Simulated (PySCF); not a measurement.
**Geometry relaxation of CH₂FNOSn**

System: CH₂FNOSn, SMILES O=C=[N][SnH2][F].
Method: RPBE/STO-6G, RKS, dispersion D3(0), sfX2C (PySCF 2.14.0).

The run did not end well. The atoms were displaced at random from an optimised geometry. Figures and captions count atoms from 1; the log counts them from 0 in places.

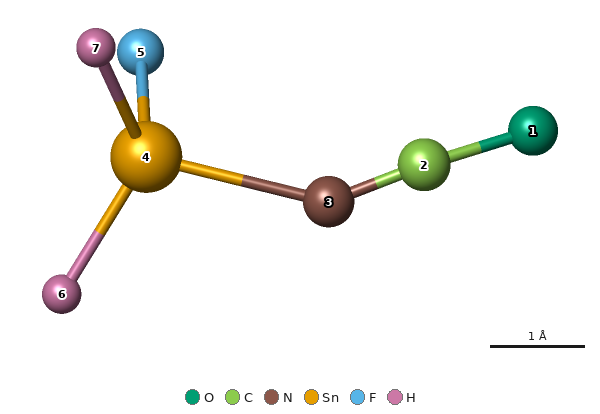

**Figure 1.** The input geometry (ball-and-stick view, seen at a tilt; atoms are numbered from 1 in the order of the input). Sticks mark near contacts.

Input file (run.py)
```python
# O=C=[N][SnH2][F]
from pyscf import gto, dft
from pyscf.geomopt.geometric_solver import kernel as optimise

system = gto.M(
    atom='''
O       -0.247307      -2.882816      -0.892654
C       -0.029000      -1.861757      -0.198291
N       -0.124780      -0.937662       0.370625
Sn       0.112422       1.048233       0.322048
F       -0.795995       1.517771      -1.242433
H       -0.623687       1.711280       1.740699
H        1.800957       1.575925      -0.106478
''',
    verbose=3,
    charge=0,
    max_memory=1860,
    basis='sto-6g',
)

mf = dft.RKS(system, xc='rpbe')
mf = mf.sfx2c1e()
mf.disp = 'd3zero'
converged, mol_eq = optimise(mf, maxsteps=100, convergence_set='GAU_TIGHT')
print('converged:', converged)
print(mol_eq.tostring())

mf.reset(mol_eq)
system = mol_eq
mf.kernel()
e_final = mf.e_tot
print('E(%s) = %.9f' % ('RPBE', e_final))
```

Run on 1 thread of Intel Xeon @ 2.50GHz (Skylake/Cascade Lake), 189 GiB of memory available, shared host.

Launch command:
```bash
OMP_NUM_THREADS=1 python run.py
```

The program's output
```
#|     Arguments passed to driver run_optimizer():      |#
convergence_set           GAU_TIGHT
customengine              <pyscf.geomopt.geometric_solver.PySCFEngine object>
maxiter                   100
----------------------------------------------------------
Custom engine selected.
Bonds will be generated from interatomic distances less than 1.20 times sum of covalent radii
21 internal coordinates being used (instead of 21 Cartesians)
Internal coordinate system (atoms numbered from 1):
Distance 1-2
Distance 2-3
Distance 3-4
Distance 4-5
Distance 4-6
Distance 4-7
Angle 2-3-4
Angle 3-4-5
Angle 3-4-6
Angle 3-4-7
Angle 5-4-6
Angle 5-4-7
Angle 6-4-7
LinearAngleX 1-2-3
LinearAngleY 1-2-3
Dihedral 2-3-4-5
Dihedral 2-3-4-6
Dihedral 2-3-4-7
Translation-X 1-7
Translation-Y 1-7
Translation-Z 1-7
Rotation-A 1-7
Rotation-B 1-7
Rotation-C 1-7
<class 'geometric.internal.Distance'> : 6
<class 'geometric.internal.Angle'> : 7
<class 'geometric.internal.LinearAngle'> : 2
<class 'geometric.internal.Dihedral'> : 3
<class 'geometric.internal.TranslationX'> : 1
<class 'geometric.internal.TranslationY'> : 1
<class 'geometric.internal.TranslationZ'> : 1
<class 'geometric.internal.RotationA'> : 1
<class 'geometric.internal.RotationB'> : 1
<class 'geometric.internal.RotationC'> : 1
> ===== Optimization Info: ====
> Job type: Energy minimization
> Maximum number of optimization cycles: 100
> Initial / maximum trust radius (Angstrom): 0.100 / 0.300
> Convergence Criteria:
> Will converge when all 5 criteria are reached:
>  |Delta-E| < 1.00e-06
>  RMS-Grad  < 1.00e-05
>  Max-Grad  < 1.50e-05
>  RMS-Disp  < 4.00e-05
>  Max-Disp  < 6.00e-05
> === End Optimization Info ===

Geometry optimization cycle 1
Cartesian coordinates (Angstrom)
 Atom        New coordinates             dX        dY        dZ
   O  -0.247307  -2.882816  -0.892654    0.000000  0.000000  0.000000
   C  -0.029000  -1.861757  -0.198291    0.000000  0.000000  0.000000
   N  -0.124780  -0.937662   0.370625    0.000000  0.000000  0.000000
  Sn   0.112422   1.048233   0.322048    0.000000  0.000000  0.000000
   F  -0.795995   1.517771  -1.242433    0.000000  0.000000  0.000000
   H  -0.623687   1.711280   1.740699    0.000000  0.000000  0.000000
   H   1.800957   1.575925  -0.106478    0.000000 -0.000000  0.000000

WARN: Mole.unit (angstrom) is changed to Bohr

converged SCF energy = -6379.96782262191
--------------- sfX2C1eRKS_Scanner gradients ---------------
         x                y                z
0 O    -0.0173313433    -0.0007980413    -0.0084278757
1 C    -0.0061722048     0.4166433797     0.2642876289
2 N     0.0187969990    -0.4350493506    -0.2522606054
3 Sn    -0.0320028716    -0.0018120754    -0.0252944550
4 F     0.0148162234    -0.0041546009     0.0171319757
5 H    -0.0119596577     0.0103995103     0.0195013629
6 H     0.0338281028     0.0148954324    -0.0148780421
----------------------------------------------
cycle 1: E = -6379.96782262  dE = -6379.97  norm(grad) = 0.708183
Step    0 : Gradient = 2.677e-01/5.032e-01 (rms/max) Energy = -6379.9678226219
Hessian Eigenvalues: 2.30000e-02 5.00000e-02 5.00000e-02 ... 2.50000e-01 8.17988e-01 1.87853e+00

Geometry optimization cycle 2
Cartesian coordinates (Angstrom)
 Atom        New coordinates             dX        dY        dZ
   O  -0.170979  -2.989394  -0.853561    0.076328 -0.106578  0.039093
   C  -0.066576  -1.903283  -0.245791   -0.037576 -0.041526 -0.047500
   N  -0.137916  -0.840398   0.352784   -0.013136  0.097264 -0.017841
  Sn   0.124098   1.095122   0.316586    0.011676  0.046889 -0.005462
   F  -0.840655   1.607138  -1.251460   -0.044660  0.089367 -0.009027
   H  -0.536911   1.701341   1.703974    0.086776 -0.009939 -0.036725
   H   1.722301   1.496666  -0.030842   -0.078656 -0.079259  0.075636
converged SCF energy = -6380.04658711035
--------------- sfX2C1eRKS_Scanner gradients ---------------
         x                y                z
0 O    -0.0056709264    -0.0033907901    -0.0067055193
1 C     0.0066020571     0.0530291295     0.0379818367
2 N    -0.0024763410    -0.0578998939    -0.0314475963
3 Sn    -0.0120989620     0.0040960497    -0.0028029692
4 F     0.0060139460    -0.0022434935     0.0042131178
5 H    -0.0025631464     0.0020419098     0.0046324219
6 H     0.0102780503     0.0043631614    -0.0059050428
----------------------------------------------
cycle 2: E = -6380.04658711  dE = -0.0787645  norm(grad) = 0.0956876
Step    1 : Displace = 1.026e-01/1.371e-01 (rms/max) Trust = 1.000e-01 (=) Grad = 3.617e-02/6.594e-02 (rms/max) E (change) = -6380.0465871103 (-7.876e-02) Quality = 0.976
Hessian Eigenvalues: 2.29997e-02 4.99999e-02 5.00000e-02 ... 2.50851e-01 8.17071e-01 1.70704e+00

Geometry optimization cycle 3
Cartesian coordinates (Angstrom)
 Atom        New coordinates             dX        dY        dZ
   O  -0.124525  -3.006533  -0.808426    0.046454 -0.017138  0.045135
   C  -0.080694  -1.889210  -0.263382   -0.014118  0.014073 -0.017591
   N  -0.149847  -0.803094   0.331071   -0.011931  0.037304 -0.021714
  Sn   0.131158   1.098744   0.294869    0.007060  0.003622 -0.021717
   F  -0.877054   1.660805  -1.250703   -0.036399  0.053667  0.000757
   H  -0.498383   1.677909   1.678167    0.038528 -0.023432 -0.025807
   H   1.685085   1.429920   0.013538   -0.037216 -0.066747  0.044380
converged SCF energy = -6380.05004584504
--------------- sfX2C1eRKS_Scanner gradients ---------------
         x                y                z
0 O    -0.0023113492     0.0010285736    -0.0017354894
1 C     0.0031302388     0.0174266386     0.0130810833
2 N    -0.0002373337    -0.0155934976    -0.0108919878
3 Sn     0.0039427269     0.0013125169     0.0011598966
4 F     0.0016660896    -0.0008876793    -0.0003130974
5 H     0.0014867264    -0.0018327877    -0.0019238526
6 H    -0.0075030114    -0.0014782330     0.0003807090
----------------------------------------------
cycle 3: E = -6380.05004585  dE = -0.00345873  norm(grad) = 0.0307576
Step    2 : Displace = 5.660e-02/8.664e-02 (rms/max) Trust = 1.414e-01 (+) Grad = 1.163e-02/2.201e-02 (rms/max) E (change) = -6380.0500458450 (-3.459e-03) Quality = 1.046
Hessian Eigenvalues: 2.27790e-02 4.99646e-02 5.00000e-02 ... 2.50811e-01 8.15797e-01 1.41999e+00

Geometry optimization cycle 4
Cartesian coordinates (Angstrom)
 Atom        New coordinates             dX        dY        dZ
   O  -0.098287  -3.038589  -0.781522    0.026238 -0.032057  0.026904
   C  -0.099919  -1.901436  -0.280669   -0.019226 -0.012226 -0.017287
   N  -0.168512  -0.800207   0.312461   -0.018664  0.002887 -0.018609
  Sn   0.127289   1.101742   0.287844   -0.003870  0.002998 -0.007025
   F  -0.910110   1.704963  -1.231981   -0.033056  0.044159  0.018722
   H  -0.502268   1.682812   1.681353   -0.003885  0.004902  0.003187
   H   1.722089   1.421613   0.027221    0.037004 -0.008306  0.013683
converged SCF energy = -6380.05080111733
--------------- sfX2C1eRKS_Scanner gradients ---------------
         x                y                z
0 O    -0.0003476142     0.0023566434     0.0003409629
1 C     0.0003863634    -0.0041688330    -0.0006487839
2 N     0.0001052967     0.0025934439     0.0004056453
3 Sn    -0.0011672903    -0.0008242661     0.0023373774
4 F    -0.0013587896     0.0005053546    -0.0024631891
5 H    -0.0000187015    -0.0005989806     0.0000529714
6 H     0.0024017003     0.0002854309    -0.0003640148
----------------------------------------------
cycle 4: E = -6380.05080112  dE = -0.000755272  norm(grad) = 0.00725673
Step    3 : Displace = 3.580e-02/5.364e-02 (rms/max) Trust = 2.000e-01 (+) Grad = 2.743e-03/4.237e-03 (rms/max) E (change) = -6380.0508011173 (-7.553e-04) Quality = 0.906
Hessian Eigenvalues: 2.24398e-02 4.97332e-02 5.00000e-02 ... 2.52211e-01 8.20545e-01 1.44607e+00

Geometry optimization cycle 5
Cartesian coordinates (Angstrom)
 Atom        New coordinates             dX        dY        dZ
   O  -0.091677  -3.047242  -0.779095    0.006610 -0.008653  0.002428
   C  -0.102074  -1.906054  -0.284152   -0.002155 -0.004618 -0.003483
   N  -0.172539  -0.805973   0.311294   -0.004027 -0.005766 -0.001168
  Sn   0.128246   1.098790   0.292239    0.000957 -0.002952  0.004395
   F  -0.907722   1.713141  -1.216267    0.002388  0.008177  0.015714
   H  -0.499173   1.691362   1.684565    0.003095  0.008550  0.003212
   H   1.713741   1.416812   0.031489   -0.008348 -0.004801  0.004268
converged SCF energy = -6380.05086404023
--------------- sfX2C1eRKS_Scanner gradients ---------------
         x                y                z
0 O    -0.0000586303     0.0001728983    -0.0002294514
1 C    -0.0001823951    -0.0021970126    -0.0004376176
2 N     0.0003102487     0.0016512387     0.0004421938
3 Sn     0.0003829528     0.0003185590    -0.0000413926
4 F    -0.0000557715     0.0000519260    -0.0004276579
5 H    -0.0002186607     0.0001985586     0.0003442211
6 H    -0.0001982390     0.0000078933     0.0000240606
----------------------------------------------
cycle 5: E = -6380.05086404  dE = -6.29229e-05  norm(grad) = 0.00297325
```

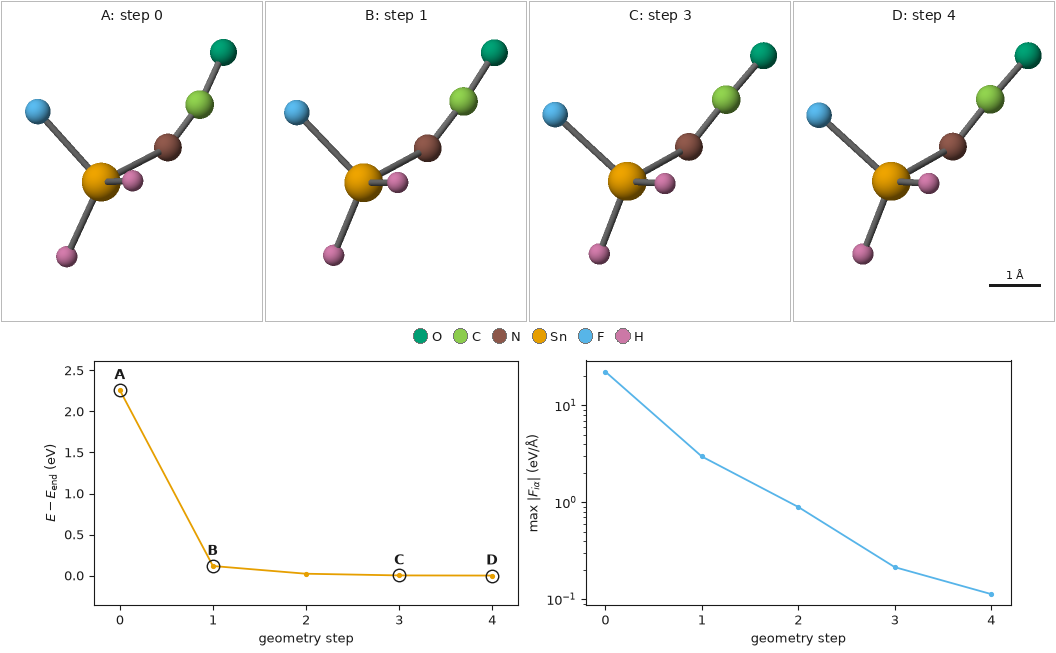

**Figure 2.** Frames of the relaxation (ball-and-stick view, seen at a tilt) above the curves, on which the letters mark them (steps are counted from 0).

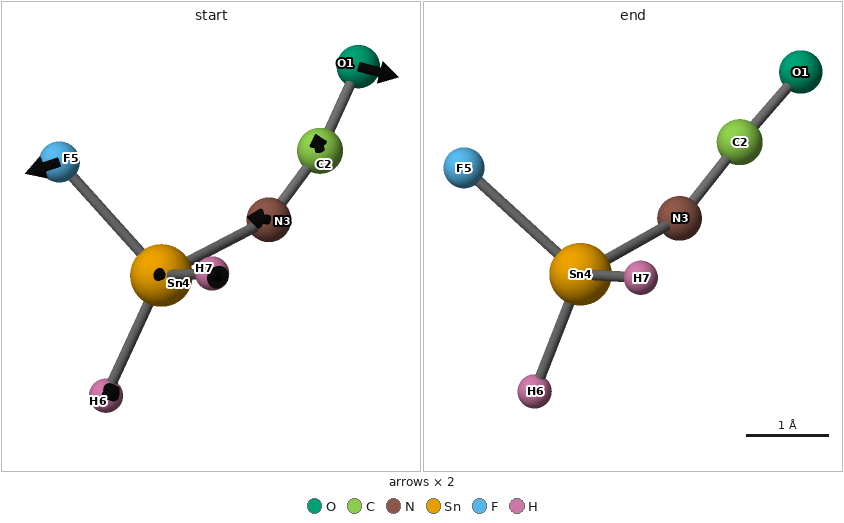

**Figure 3.** Before (left) and after (right) the relaxation, at one scale (ball-and-stick view, seen at a tilt). The black arrows give the displacements, magnified 2 times. The run was cut off at its time limit before the relaxation converged, so the last structure is only a point on the way. The largest move after the best rigid fit is that of O1, 0.26 Å. By element the largest moves are O 0.26 Å, F 0.22 Å, H 0.22 Å, N 0.15 Å, C 0.12 Å, Sn 0.07 Å. Distances before and after: Sn4–H7 1.820 → 1.638 Å, C2–N3 1.089 → 1.253 Å, Sn4–H6 1.730 → 1.638 Å, N3–Sn4 2.001 → 1.928 Å. Among the angles that change: O1–C2–N3 164.7° → 174.3°, F5–Sn4–H7 100.4° → 109.5°, N3–Sn4–H7 113.8° → 110.1°. After 4 geometry steps the energy has fallen by 2.260 eV. The largest force component goes from 22 to 0.11 eV/Å. (Atoms are counted from 1 in the order of the input.)

```
Step    4 : Displace = 9.384e-03/1.291e-02 (rms/max) Trust = 2.828e-01 (+) Grad = 1.124e-03/2.248e-03 (rms/max) E (change) = -6380.0508640402 (-6.292e-05) Quality = 0.935
Hessian Eigenvalues: 2.12260e-02 4.66770e-02 4.99804e-02 ... 2.57739e-01 8.18541e-01 1.42452e+00

Geometry optimization cycle 6
Cartesian coordinates (Angstrom)
 Atom        New coordinates             dX        dY        dZ
   O  -0.086227  -3.048352  -0.776891    0.005450 -0.001110  0.002204
   C  -0.101816  -1.906499  -0.283019    0.000259 -0.000445  0.001133
   N  -0.175791  -0.808717   0.314915   -0.003253 -0.002743  0.003621
  Sn   0.127277   1.094605   0.297438   -0.000969 -0.004185  0.005200
   F  -0.909683   1.713724  -1.206253   -0.001961  0.000584  0.010015
   H  -0.496860   1.687957   1.687880    0.002314 -0.003405  0.003315
   H   1.713317   1.410491   0.035395   -0.000424 -0.006321  0.003906
converged SCF energy = -6380.05087116804
```

Trajectory as extended XYZ (Å, eV, eV/Å), 5 frames, from step=0 to step=4
```
7
Properties=species:S:1:pos:R:3:forces:R:3 step=0 energy=-173607.76866
O    -0.2473   -2.8828   -0.8927    0.8912   0.0410   0.4334
C    -0.0290   -1.8618   -0.1983    0.3174 -21.4247 -13.5902
N    -0.1248   -0.9377    0.3706   -0.9666  22.3711  12.9718
Sn    0.1124    1.0482    0.3220    1.6457   0.0932   1.3007
F    -0.7960    1.5178   -1.2424   -0.7619   0.2136  -0.8810
H    -0.6237    1.7113    1.7407    0.6150  -0.5348  -1.0028
H     1.8010    1.5759   -0.1065   -1.7395  -0.7660   0.7651
7
Properties=species:S:1:pos:R:3:forces:R:3 step=1 energy=-173609.91195
O    -0.1710   -2.9894   -0.8536    0.2916   0.1744   0.3448
C    -0.0666   -1.9033   -0.2458   -0.3395  -2.7269  -1.9531
N    -0.1379   -0.8404    0.3528    0.1273   2.9773   1.6171
Sn    0.1241    1.0951    0.3166    0.6222  -0.2106   0.1441
F    -0.8407    1.6071   -1.2515   -0.3093   0.1154  -0.2166
H    -0.5369    1.7013    1.7040    0.1318  -0.1050  -0.2382
H     1.7223    1.4967   -0.0308   -0.5285  -0.2244   0.3036
7
Properties=species:S:1:pos:R:3:forces:R:3 step=2 energy=-173610.00607
O    -0.1245   -3.0065   -0.8084    0.1189  -0.0529   0.0892
C    -0.0807   -1.8892   -0.2634   -0.1610  -0.8961  -0.6727
N    -0.1498   -0.8031    0.3311    0.0122   0.8018   0.5601
Sn    0.1312    1.0987    0.2949   -0.2027  -0.0675  -0.0596
F    -0.8771    1.6608   -1.2507   -0.0857   0.0456   0.0161
H    -0.4984    1.6779    1.6782   -0.0765   0.0942   0.0989
H     1.6851    1.4299    0.0135    0.3858   0.0760  -0.0196
7
Properties=species:S:1:pos:R:3:forces:R:3 step=3 energy=-173610.02662
O    -0.0983   -3.0386   -0.7815    0.0179  -0.1212  -0.0175
C    -0.0999   -1.9014   -0.2807   -0.0199   0.2144   0.0334
N    -0.1685   -0.8002    0.3125   -0.0054  -0.1334  -0.0209
Sn    0.1273    1.1017    0.2878    0.0600   0.0424  -0.1202
F    -0.9101    1.7050   -1.2320    0.0699  -0.0260   0.1267
H    -0.5023    1.6828    1.6814    0.0010   0.0308  -0.0027
H     1.7221    1.4216    0.0272   -0.1235  -0.0147   0.0187
7
Properties=species:S:1:pos:R:3:forces:R:3 step=4 energy=-173610.02833
O    -0.0917   -3.0472   -0.7791    0.0030  -0.0089   0.0118
C    -0.1021   -1.9061   -0.2842    0.0094   0.1130   0.0225
N    -0.1725   -0.8060    0.3113   -0.0160  -0.0849  -0.0227
Sn    0.1282    1.0988    0.2922   -0.0197  -0.0164   0.0021
F    -0.9077    1.7131   -1.2163    0.0029  -0.0027   0.0220
H    -0.4992    1.6914    1.6846    0.0112  -0.0102  -0.0177
H     1.7137    1.4168    0.0315    0.0102  -0.0004  -0.0012
```

What the run reported

```json
{"quantity": "outcome", "value": "stopped at the time limit"}
{"quantity": "basis functions", "value": "49"}
{"quantity": "wall time", "value": "10 min"}
{"quantity": "peak memory", "value": "0.56 GiB"}
```

The run was cut off by its time limit, so the output is incomplete.
